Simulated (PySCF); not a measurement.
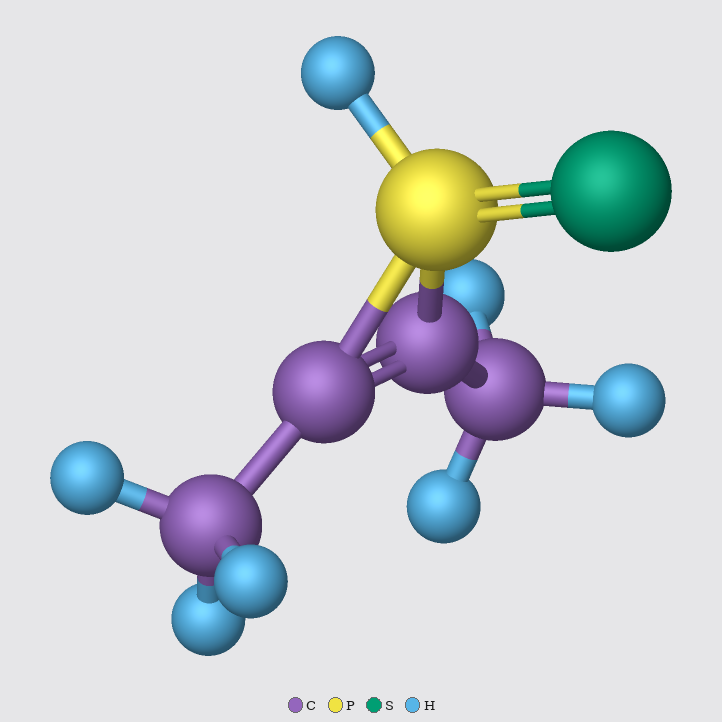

(Drawn from a calculation with PySCF.)

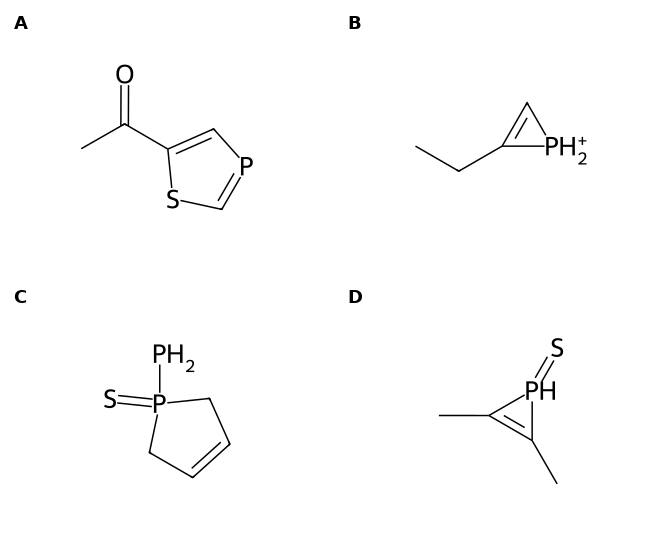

Question: The first picture shows one of the molecules drawn in the second. Which?

Answer: D, `CC1=C(C)[PH]1=S`.

Run times: 4 timed runs behind this (inputs of 13 to 15 atoms) needed 53 s to 1.7 min of wall time each, on one thread (processor not recorded).
